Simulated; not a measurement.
Single-point calculation, with input and output: PtSe2

PtSe2 (Fm-3m, 3 atoms in the cell), set up with DFT, PBE, plane waves, PAW.

The structure was built on a prototype by a generator. The geometry comes from this level: r2SCAN.

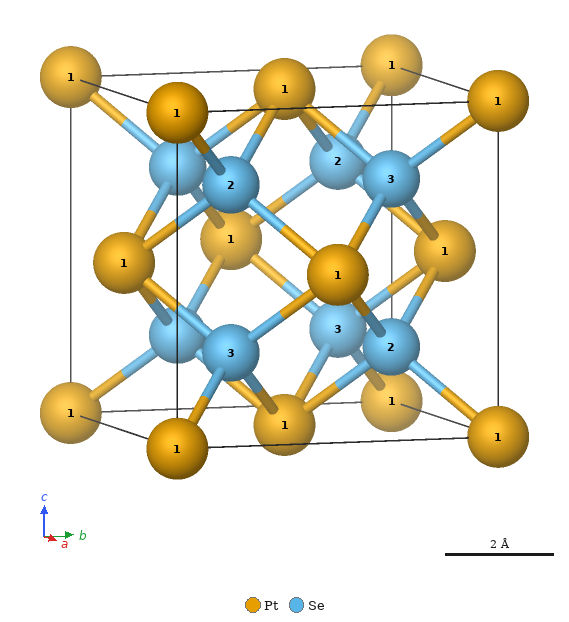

Fig. 1: The structure as given in the input (ball-and-stick view of the cell 4 times as large as that of the calculation, set on its symmetry axes, seen slightly off an axis; atoms are numbered from 1 in the order of the input). An atom can appear more than once, as a periodic image. Near neighbours in the periodic cell (some may lie outside the picture): Pt has 8 Se at 2.71 Å; Se has 4 Pt at 2.71 Å.

## What the run reported

- outcome: refused by the program
- space group (tolerance 0.01 Å): Fm-3m (225)
- hardware: 4 threads of Arm Neoverse V1, 24 GiB of memory available, shared host

Some settings of this run were drawn to be unusual or wrong. The program refused the input: “invalid value for `output.optics.sigma`: must be finite and > 0; got -0.1 eV”

## Input file
```yaml
crystal:
  lattice:
    - [0.0, 3.1308957809, 3.1308957809]
    - [3.1308957809, 0.0, 3.1308957809]
    - [3.1308957809, 3.1308957809, 0.0]
  atoms:
    - { symbol: Pt, position: [0.0, 0.0, 0.0] }
    - { symbol: Se, position: [0.25, 0.25, 0.25] }
    - { symbol: Se, position: [0.75, 0.75, 0.75] }
kpoints:
  mp_grid: { grid: [4, 4, 4] }
hamiltonian:
  xc: pbe
scf:
  occupations: { method: fermi_dirac, width: 0.02 }
output:
  optics:
    e_range: [0.5, 15]
    de: 0.1
    sigma: -0.1
    scissors: 0
    scheme: gaussian
    drude_damping: 0.1
    bands: scf
```

Launched with:
```bash
dft run input.yaml --threads 4 --pin off --max-ram 3686MiB --backend cpu --events-out ev --progress --plain --runs-dir out
```

## Log
```
Error: invalid value for `output.optics.sigma`: must be finite and > 0; got -0.1 eV
```

Timing: the run behind this (3 atoms in its input) lasted 0.04 s of wall time on 4 threads of Arm Neoverse V1. The machine was shared, so the time is rough. The program was a development build.
